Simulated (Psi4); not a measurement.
# BF3 (SMILES FB(F)F): M06-2X/aug-cc-pVDZ

Aim: the vertical ionisation energy of BF3 at M06-2X/aug-cc-pVDZ, from 2 runs. 

The calculation is run with Psi4 1.11.

1 further run of the same task is left out (it didn't finish).

### 1 The molecule

The species is BF3 (4 atoms), meant as a singlet with charge 0. As SMILES, `FB(F)F`. The shape is that of a PBE0-D4/def2-TZVP optimisation.

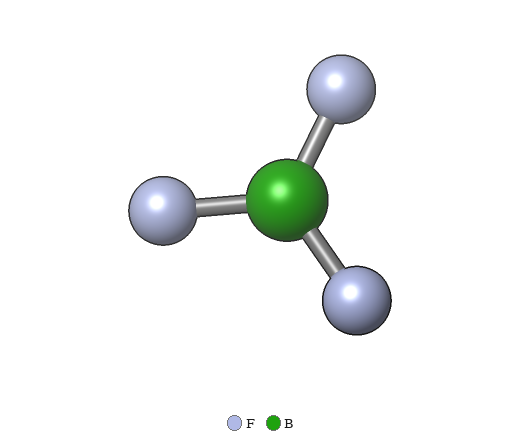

Viewed from a chosen angle; fluorine light blue, boron green.

### 2 Energy and forces at M06-2X/aug-cc-pVDZ

Input file bf3.xyz:

```xyz
4
BF3
F      0.543870     0.210740     1.174280
B      0.000020     0.000000     0.000010
F     -0.265170    -1.223510    -0.389620
F     -0.278730     1.012770    -0.784660
```

Input file calc.py:

```python
import psi4

psi4.set_memory(2200000000)
psi4.set_num_threads(1)
psi4.set_output_file('output.dat', False)

with open('bf3.xyz') as f:
    atoms = ''.join(f.readlines()[2:])
geom = psi4.geometry('0 1\n' + atoms + 'symmetry c1')

psi4.set_options({
    'basis': 'aug-cc-pVDZ',
    'puream': True,
    'e_convergence': 1e-09,
    'd_convergence': 1e-08,
    'scf_type': 'pk',
    'dft_radial_points': 99,
    'dft_spherical_points': 590,
})

e_tot, wfn = psi4.gradient('m06-2x', molecule=geom, return_wfn=True)
print('gradient / Eh bohr^-1')
print(e_tot.np.round(6))
print(f'energy = {wfn.energy():.10f} Eh')
```

The run is started by

```console
$ python calc.py
```

output.dat:

```text
[...]
  Running in c1 symmetry.
[...]
  Nuclear repulsion =  111.109146270774374
[...]
  Multiplicity = 1
[...]
  Nalpha       = 16
  Nbeta        = 16
[...]
    Number of basis functions: 92
[...]
   @RKS iter   1:  -324.42266190629209   -6.37697e-01   5.30513e-03 DIIS/ADIIS
[...]
   @RKS iter   9:  -324.49666670483123   -5.91172e-12   8.40448e-09 DIIS
[...]
    Orbital Energies [Eh]
    ---------------------
    Doubly Occupied:
       1A    -25.306320     2A    -25.306305     3A    -25.306303
       4A     -7.232756     5A     -1.430595     6A     -1.389574
       7A     -1.389566     8A     -0.720057     9A     -0.679757
      10A     -0.679753    11A     -0.635860    12A     -0.569061
      13A     -0.569058    14A     -0.557573    15A     -0.557568
      16A     -0.530224
[...]
  @RKS Final Energy:  -324.49666670483123
   => Energetics <=
    Nuclear Repulsion Energy =            111.1091462707743744
    One-Electron Energy =                -671.3803474731009828
    Two-Electron Energy =                 252.7769259463352398
    DFT Exchange-Correlation Energy =     -17.0023914488398269
    Empirical Dispersion Energy =           0.0000000000000000
    VV10 Nonlocal Energy =                  0.0000000000000000
    Total Energy =                       -324.4966667048312274
[...]
 Multipole Moments:
 ------------------------------------------------------------------------------------
     Multipole            Electronic (a.u.)      Nuclear  (a.u.)        Total (a.u.)
 ------------------------------------------------------------------------------------
 L = 1.  Multiply by 2.5417464519 to convert [e a0] to [Debye]
 Dipole X            :          0.0000665           -0.0000102            0.0000563
 Dipole Y            :          0.0000286            0.0000000            0.0000286
 Dipole Z            :          0.0000193           -0.0000034            0.0000159
 Magnitude           :                                                    0.0000651
[...]
  -Total Gradient:
     Atom            X                  Y                   Z
    ------   -----------------  -----------------  -----------------
       1       -0.005203098136    -0.002018279541    -0.011227645774
       2        0.000009279998     0.000006838286     0.000001788570
       3        0.002548042300     0.011670703673     0.003764145951
       4        0.002654176024    -0.009662638550     0.007481053799
[...]
```

Standard output:

```text
gradient / Eh bohr^-1
[[-5.2030e-03 -2.0180e-03 -1.1228e-02]
 [ 9.0000e-06  7.0000e-06  2.0000e-06]
 [ 2.5480e-03  1.1671e-02  3.7640e-03]
 [ 2.6540e-03 -9.6630e-03  7.4810e-03]]
energy = -324.4966667048 Eh
```

Wall time 57 s (1 thread of Intel Xeon at 2.50GHz (Skylake/Cascade Lake), shared host); peak memory 1.1 GiB.

### 3 The doublet cation at the same level

Input file calc.py:

```python
import psi4

psi4.set_memory('2200 MB')
psi4.set_num_threads(1)
psi4.core.set_output_file('psi4.out', False)

geom = psi4.geometry("""
1 2
F      0.543870     0.210740     1.174280
B      0.000020     0.000000     0.000010
F     -0.265170    -1.223510    -0.389620
F     -0.278730     1.012770    -0.784660
symmetry c1
""")

options = {'basis': 'aug-cc-pVDZ', 'reference': 'uks', 'puream': True, 'e_convergence': 1e-09, 'd_convergence': 1e-08, 'scf_type': 'pk', 'dft_radial_points': 99, 'dft_spherical_points': 590, 'maxiter': 100}
psi4.set_options(options)

E = psi4.gradient("m06-2x", molecule=geom)
print('gradient / Eh bohr^-1')
print(E.np.round(6))
for k, v in sorted(psi4.core.scalar_variables().items()):
    print(f'{k:45s} {v:18.10f}')
```

The run is started by

```console
$ python calc.py
```

psi4.out:

```text
[...]
  Running in c1 symmetry.
[...]
  Nuclear repulsion =  111.109146270774374
[...]
  Multiplicity = 2
[...]
  Nalpha       = 16
  Nbeta        = 15
[...]
    Number of basis functions: 92
[...]
   @UKS iter   1:  -323.88767800615381   -1.02713e-01   2.28261e-03 ADIIS/DIIS
[...]
   @UKS iter  12:  -323.90805305575645   -7.95808e-13   5.67242e-09 DIIS
[...]
   @S^2 Observed:                7.611206641E-01
[...]
    Orbital Energies [Eh]
    ---------------------
    Alpha Occupied:
       1A    -25.696082     2A    -25.696067     3A    -25.696050
       4A     -7.580954     5A     -1.797949     6A     -1.759553
       7A     -1.759547     8A     -1.069018     9A     -1.038962
      10A     -1.038960    11A     -0.981486    12A     -0.944615
      13A     -0.944610    14A     -0.920361    15A     -0.913266
      16A     -0.913256
    Alpha Virtual:
      17A     -0.244196    18A     -0.214637    19A     -0.125987
      20A     -0.125986    21A     -0.118440    22A     -0.077868
      23A     -0.032544    24A     -0.032544    25A     -0.004181
[...]
  @UKS Final Energy:  -323.90805305575645
   => Energetics <=
    Nuclear Repulsion Energy =            111.1091462707743744
    One-Electron Energy =                -660.0268978127269293
    Two-Electron Energy =                 241.7753402471052482
    DFT Exchange-Correlation Energy =     -16.7656417609090909
    Empirical Dispersion Energy =           0.0000000000000000
    VV10 Nonlocal Energy =                  0.0000000000000000
    Total Energy =                       -323.9080530557564543
[...]
 Multipole Moments:
 ------------------------------------------------------------------------------------
     Multipole            Electronic (a.u.)      Nuclear  (a.u.)        Total (a.u.)
 ------------------------------------------------------------------------------------
 L = 1.  Multiply by 2.5417464519 to convert [e a0] to [Debye]
 Dipole X            :          0.0000219           -0.0000102            0.0000117
 Dipole Y            :         -0.0000023            0.0000000           -0.0000023
 Dipole Z            :         -0.0000797           -0.0000034           -0.0000831
 Magnitude           :                                                    0.0000840
[...]
  -Total Gradient:
     Atom            X                  Y                   Z
    ------   -----------------  -----------------  -----------------
       1       -0.003425402731    -0.001334353154    -0.007390722614
       2       -0.000001149777     0.000002843398    -0.000014571192
       3        0.001694024618     0.007686051290     0.002514403787
       4        0.001747826001    -0.006364534604     0.004926633849
[...]
```

On the terminal:

```text
gradient / Eh bohr^-1
[[-3.425e-03 -1.334e-03 -7.391e-03]
 [-1.000e-06  3.000e-06 -1.500e-05]
 [ 1.694e-03  7.686e-03  2.514e-03]
 [ 1.748e-03 -6.365e-03  4.927e-03]]
CURRENT ENERGY                                   -323.9080530558
CURRENT REFERENCE ENERGY                         -323.9080530558
DD SOLVATION ENERGY                                 0.0000000000
DFT FUNCTIONAL TOTAL ENERGY                      -323.9080530558
DFT TOTAL ENERGY                                 -323.9080530558
DFT VV10 ENERGY                                     0.0000000000
DFT XC ENERGY                                     -16.7656417609
GRID ELECTRONS ALPHA                               15.9999999342
GRID ELECTRONS BETA                                14.9999999575
GRID ELECTRONS TOTAL                               30.9999998917
NUCLEAR REPULSION ENERGY                          111.1091462708
ONE-ELECTRON ENERGY                              -660.0268978127
PCM POLARIZATION ENERGY                             0.0000000000
PE ENERGY                                           0.0000000000
SCF ITERATION ENERGY                             -323.9080530558
SCF ITERATIONS                                     12.0000000000
SCF TOTAL ENERGY                                 -323.9080530558
TWO-ELECTRON ENERGY                               241.7753402471
XC GRID RADIAL POINTS                              99.0000000000
XC GRID SPHERICAL POINTS                          590.0000000000
XC GRID TOTAL POINTS                           228524.0000000000
```

Wall time 92 s (1 thread of Intel Xeon at 2.50GHz (Skylake/Cascade Lake), shared host); peak memory 1.1 GiB.

### 4 Results

At M06-2X/aug-cc-pVDZ:

| quantity | value |
| --- | --- |
| singlet BF3: total energy | -324.49667 Eh |
| singlet BF3: dipole moment | 0.00 D |
| singlet BF3: HOMO energy | -14.43 eV |
| singlet BF3: LUMO energy | -0.15 eV |
| singlet BF3: HOMO–LUMO gap | 14.27 eV |
| singlet BF3: largest force on an atom | 0.645 eV/Å |
| doublet cation: total energy | -323.90805 Eh |
| doublet cation: HOMO energy (highest over α and β) | -22.77 eV |
| doublet cation: LUMO energy (lowest over α and β) | -17.76 eV |
| doublet cation: ⟨S²⟩ | 0.761 |
| doublet cation: largest force on an atom | 0.425 eV/Å |
| vertical ionisation energy (to the doublet cation) | 16.017 eV |

**Reading.** The vertical ionisation energy comes to 16.02 eV (1545 kJ/mol). The largest force (singlet BF3) is 0.64 eV/Å: the shape isn't a stationary point for this species at this level. −ε(HOMO) before ionisation, 14.43 eV, is 1.59 eV below this ionisation energy.
